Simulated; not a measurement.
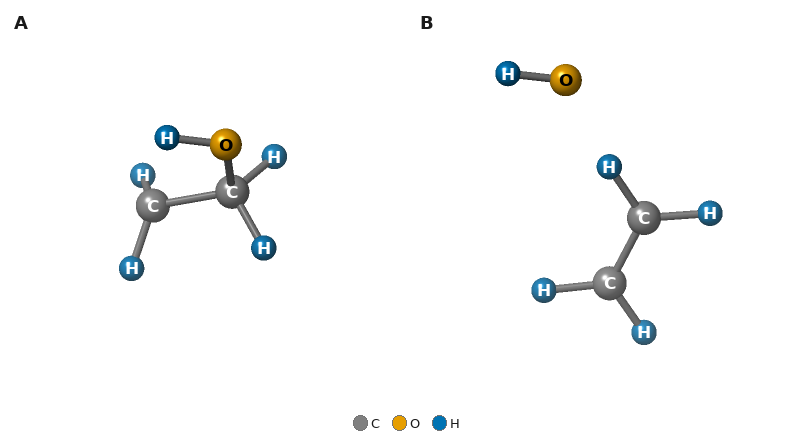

2 stationary structures of one formula. Charge −1, singlet. Geometries: PBE0-D4/def2-TZVPD. Electronic energies: PBE0-D4/def2-TZVPD, without zero-point energy. No frequency run is at hand to confirm each as a minimum. Each is one conformer, not always the lowest.

**Rank them by energy, lowest first.**

B is lowest; A lies 16.4 kJ/mol above it (Cs).

Give E(B) − E(A) in kJ/mol at these levels too: ωB97M-V/def2-TZVPPD; PBE-D4/def2-TZVPPD; RHF-CCSD(T) (frozen core)/def2-TZVPPD; PBE0-D4/def2-TZVPPD; r2SCAN-D4/def2-TZVPPD; B3LYP-D4/def2-TZVPPD; PBE0-D4/def2-TZVPD.

```csv
level,E(B) − E(A) (kJ/mol)
ωB97M-V/def2-TZVPPD,−26.9
PBE-D4/def2-TZVPPD,−26.0
RHF-CCSD(T) (frozen core)/def2-TZVPPD,−35.5
PBE0-D4/def2-TZVPPD,−16.7
r2SCAN-D4/def2-TZVPPD,−25.1
B3LYP-D4/def2-TZVPPD,−39.9
PBE0-D4/def2-TZVPD,−16.4
```

Timing: 14 timed runs behind this (inputs of 8 atoms) took 1.9 to 56 s of wall time each (median 3.8 s), on 2 threads of Arm Neoverse V1. The hosts were shared, so the times are rough. The program was a development build.
